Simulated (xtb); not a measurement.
GaSiH$_{3}$SO: energy and gradient calculation

GaSiH$_{3}$SO, computed with GFN1-xTB (xtb 6.7.1).

A bond length was changed on purpose from its optimised value.

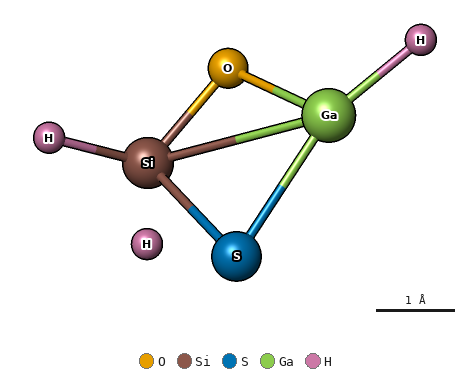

The structure (ball-and-stick view, seen at an oblique angle). Sticks mark near contacts. Bond lengths as drawn: Ga–H 1.55 Å, Ga–O 1.91 Å, Ga–S 2.20 Å, Ga–Si 2.70 Å, H–Si 1.45 Å, O–Si 1.60 Å and S–Si 2.26 Å.

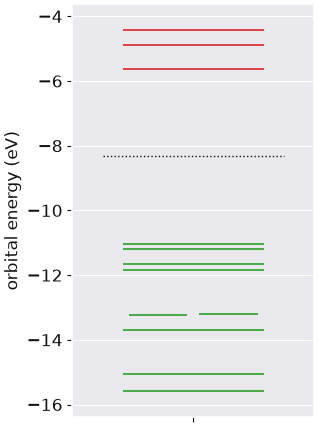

Orbital energies near the frontier; the dotted line parts filled from empty levels, and levels within 0.02 eV of each other stand side by side. Highest filled −11.03 eV, lowest empty −5.62 eV, 5.41 eV apart.

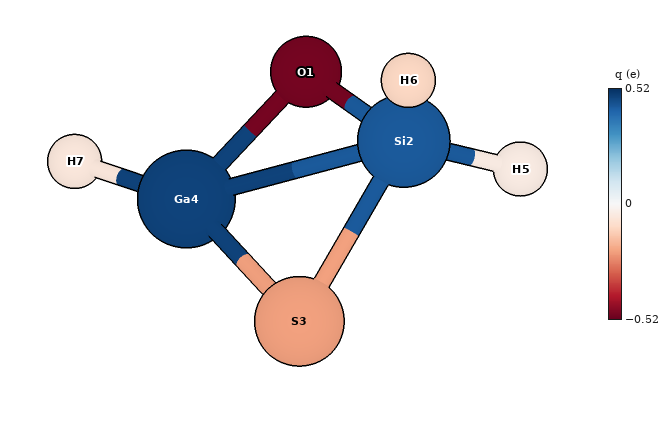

Mulliken charges, as the colour of each atom (ball-and-stick view, seen at a tilt; atoms are numbered from 1 in the order of the input). By element: O −0.50, Si +0.44, S −0.21, Ga +0.48 and H −0.11 to −0.04 e.

The input and output of the run follow.

**Input (in.coord)**
```
$coord angs
    -0.9837990     0.3234220    -0.6650120  O
     0.0552410     0.8716820     0.4231780  Si
     1.7926110    -0.3959380    -0.2679120  S
     0.1203210    -0.9214780    -1.5926420  Ga
     0.4606910     2.2528320     0.2115380  H
    -0.3224800     0.3107100     2.1906100  H
    -0.5995490    -1.6644480    -2.7471020  H
$end
```

**File xcontrol**
```
$chrg 0
$spin 0
$end
```

Launched with:
```bash
xtb in.coord --grad --json --gfn 1 --input xcontrol > xtb.out 2> xtb.err
```

**The program's output**
```
* xtb version 6.7.1
   ID    Z sym.   atoms
    1    8 O      1
    2   14 Si     2
    3   16 S      3
    4   31 Ga     4
    5    1 H      5-7

           -------------------------------------------------
          |                Calculation Setup                |
           -------------------------------------------------

          program call               : xtb in.coord --grad --json --gfn 1 --input xcontrol
          coordinate file            : in.coord
          omp threads                :                     1

molecular fragmentation (1/2 indicates fragments):
1111121
# atoms in fragment 1/2:     6     1
 fragment masses (1/2) :      147.89        1.01
CMA distance (Bohr)    :   5.944
constraining FC (au)   :  0.0500

           -------------------------------------------------
          |                 G F N 1 - x T B                 |
           -------------------------------------------------

      * Hamiltonian:
        H0-scaling (s, p, d)           1.850000    2.250000    2.000000
        zeta-weighting                 0.000000
      * Dispersion:
        s8                             2.400000
        a1                             0.630000
        a2                             5.000000
        s9                             0.000000
      * Repulsion:
        kExp                           1.500000
        rExp                           1.000000
      * Coulomb:
        alpha                          2.000000
        third order                    atomic
        anisotropic                    false
      * Halogen bond correction:
        rad-scale                      1.300000
        damping                        0.440000

          ...................................................
          :                      SETUP                      :
          :.................................................:
          :  # basis functions                  40          :
          :  # atomic orbitals                  37          :
          :  # shells                           17          :
          :  # electrons                        22          :
          :  # halogen bonds                     0          :
          :  max. iterations                   250          :
          :  Hamiltonian                  GFN1-xTB          :
          :  restarted?                      false          :
          :  GBSA solvation                  false          :
          :  PC potential                    false          :
          :  electronic temp.          300.0000000     K    :
          :  accuracy                    1.0000000          :
          :  -> integral cutoff          0.2500000E+02      :
          :  -> integral neglect         0.1000000E-07      :
          :  -> SCF convergence          0.1000000E-05 Eh   :
          :  -> wf. convergence          0.2000000E-04 e    :
          :  Broyden damping             0.4000000          :
          :  net charge                          0          :
          :  unpaired electrons                  0          :
          ...................................................

 iter      E             dE          RMSdq      gap      omega  full diag
   1    -13.3439226 -0.133439E+02  0.672E+00    5.14       0.0  T
   2    -13.3707138 -0.267912E-01  0.380E+00    5.62       1.0  T
   3    -13.3589731  0.117406E-01  0.154E+00    5.06       1.0  T
   4    -13.3754824 -0.165093E-01  0.376E-01    5.45       1.0  T
   5    -13.3758889 -0.406511E-03  0.845E-02    5.41       1.0  T
   6    -13.3758979 -0.893561E-05  0.252E-02    5.41       1.5  T
   7    -13.3758980 -0.174612E-06  0.110E-02    5.41       3.4  T
   8    -13.3758993 -0.129488E-05  0.202E-03    5.41      18.7  T
   9    -13.3758993 -0.235669E-09  0.113E-03    5.41      33.5  T
  10    -13.3758994 -0.130326E-07  0.167E-04    5.41     227.0  T
  11    -13.3758994 -0.266912E-09  0.544E-05    5.41     694.7  T

   *** convergence criteria satisfied after 11 iterations ***

         #    Occupation            Energy/Eh            Energy/eV
      -------------------------------------------------------------
         1        2.0000           -0.8279235             -22.5289
       ...           ...                  ...                  ...
         5        2.0000           -0.5038879             -13.7115
         6        2.0000           -0.4858226             -13.2199
         7        2.0000           -0.4854380             -13.2094
         8        2.0000           -0.4354463             -11.8491
         9        2.0000           -0.4284378             -11.6584
        10        2.0000           -0.4115840             -11.1998
        11        2.0000           -0.4053688             -11.0306 (HOMO)
        12                         -0.2065930              -5.6217 (LUMO)
        13                         -0.1794799              -4.8839
        14                         -0.1624601              -4.4208
        15                         -0.1526004              -4.1525
        16                         -0.1050169              -2.8577
       ...                                ...                  ...
        37                          1.4542174              39.5713
      -------------------------------------------------------------
                  HL-Gap            0.1987758 Eh            5.4090 eV
             Fermi-level           -0.3059809 Eh           -8.3262 eV

 SCC (total)                   0 d,  0 h,  0 min,  0.008 sec
 SCC setup                      ...        0 min,  0.000 sec (  0.869%)
 Dispersion                     ...        0 min,  0.000 sec (  0.365%)
 classical contributions        ...        0 min,  0.000 sec (  0.156%)
 integral evaluation            ...        0 min,  0.002 sec ( 25.637%)
 iterations                     ...        0 min,  0.003 sec ( 30.627%)
 molecular gradient             ...        0 min,  0.003 sec ( 41.131%)
 printout                       ...        0 min,  0.000 sec (  1.100%)

         :::::::::::::::::::::::::::::::::::::::::::::::::::::
         ::                     SUMMARY                     ::
         :::::::::::::::::::::::::::::::::::::::::::::::::::::
         :: total energy             -13.324839377560 Eh    ::
         :: gradient norm              0.074588342605 Eh/a0 ::
         :: HOMO-LUMO gap              5.408965648155 eV    ::
         ::.................................................::
         :: SCC energy               -13.375899353430 Eh    ::
         :: -> electrostatic           0.053622911191 Eh    ::
         :: repulsion energy           0.053691496604 Eh    ::
         :: dispersion energy         -0.002631520734 Eh    ::
         :: halogen bond corr.         0.000000000000 Eh    ::
         :: add. restraining           0.000000000000 Eh    ::
         :: total charge               0.000000000000 e     ::
         :::::::::::::::::::::::::::::::::::::::::::::::::::::

           -------------------------------------------------
          |                Property Printout                |
           -------------------------------------------------

    * Orbital Energies and Occupations

         #    Occupation            Energy/Eh            Energy/eV
      -------------------------------------------------------------
         1        2.0000           -0.8279235             -22.5289
         2        2.0000           -0.7159179             -19.4811
         3        2.0000           -0.5727176             -15.5844
         4        2.0000           -0.5534029             -15.0589
         5        2.0000           -0.5038879             -13.7115
         6        2.0000           -0.4858226             -13.2199
         7        2.0000           -0.4854380             -13.2094
         8        2.0000           -0.4354463             -11.8491
         9        2.0000           -0.4284378             -11.6584
        10        2.0000           -0.4115840             -11.1998
        11        2.0000           -0.4053688             -11.0306 (HOMO)
        12                         -0.2065930              -5.6217 (LUMO)
        13                         -0.1794799              -4.8839
        14                         -0.1624601              -4.4208
        15                         -0.1526004              -4.1525
        16                         -0.1050169              -2.8577
        17                         -0.0703095              -1.9132
        18                         -0.0636905              -1.7331
        19                         -0.0582303              -1.5845
        20                         -0.0425605              -1.1581
        21                         -0.0321676              -0.8753
        22                         -0.0154177              -0.4195
       ...                                ...                  ...
        37                          1.4542174              39.5713
      -------------------------------------------------------------
                  HL-Gap            0.1987758 Eh            5.4090 eV
             Fermi-level           -0.3059809 Eh           -8.3262 eV

  Mulliken/CM5 charges         n(s)   n(p)   n(d)
     1O    -0.49735 -0.53276   1.652  4.845  0.000
     2Si    0.43751  0.29372   1.155  1.495  0.913
     3S    -0.21132 -0.19975   1.889  4.334 -0.012
     4Ga    0.48122  0.46927   1.187  0.969  0.363
     5H    -0.04344  0.04675   1.043  0.000  0.000
     6H    -0.10735 -0.07643   1.107  0.000  0.000
     7H    -0.05927 -0.00081   1.059  0.000  0.000

Wiberg/Mayer (AO) data.
largest (>0.10) Wiberg bond orders for each atom

 ---------------------------------------------------------------------------
     #   Z sym  total        # sym  WBO       # sym  WBO       # sym  WBO
 ---------------------------------------------------------------------------
     1   8 O    2.362 --     2 Si   1.555     4 Ga   0.681
     2  14 Si   4.561 --     1 O    1.555     3 S    0.987     5 H    0.898
                             6 H    0.846     4 Ga   0.261
     3  16 S    2.484 --     4 Ga   1.258     2 Si   0.987     7 H    0.106
     4  31 Ga   3.122 --     3 S    1.258     7 H    0.857     1 O    0.681
                             2 Si   0.261
     5   1 H    0.997 --     2 Si   0.898
     6   1 H    0.985 --     2 Si   0.846
     7   1 H    1.002 --     4 Ga   0.857     3 S    0.106
 ---------------------------------------------------------------------------

Topologies differ in total number of bonds
Writing topology from bond orders to xtbtopo.mol

 dipole moment from electron density (au)
     X       Y       Z
   0.1510  -0.3072  -0.8811  total (Debye):    2.403

           -------------------------------------------------
          | TOTAL ENERGY              -13.324839377560 Eh   |
          | GRADIENT NORM               0.074588342605 Eh/α |
          | HOMO-LUMO GAP               5.408965648155 eV   |
           -------------------------------------------------

------------------------------------------------------------------------
------------------------------------------------------------------------
 total:
 *  cpu-time:     0 d,  0 h,  0 min,  0.015 sec
 * ratio c/w:     1.000 speedup
 SCF:
 *  cpu-time:     0 d,  0 h,  0 min,  0.009 sec
 * ratio c/w:     1.000 speedup
```

**Standard error**
```
normal termination of xtb
```

**Key numbers**

| quantity | value |
| --- | --- |
| outcome | converged |
| electrons treated | 22 |
| total energy | −13.324839 hartree |
| dispersion energy | −0.002632 hartree |
| basis functions | 40 |
| largest force | 2.863 eV/Å |
| HOMO | −11.03 eV |
| LUMO | −5.62 eV |
| dipole moment | 2.40 D |
| hardware | 1 thread of Intel Xeon @ 2.90GHz (Ice Lake), 16 GiB of memory available, shared host |
| peak memory | 0.071 GiB |
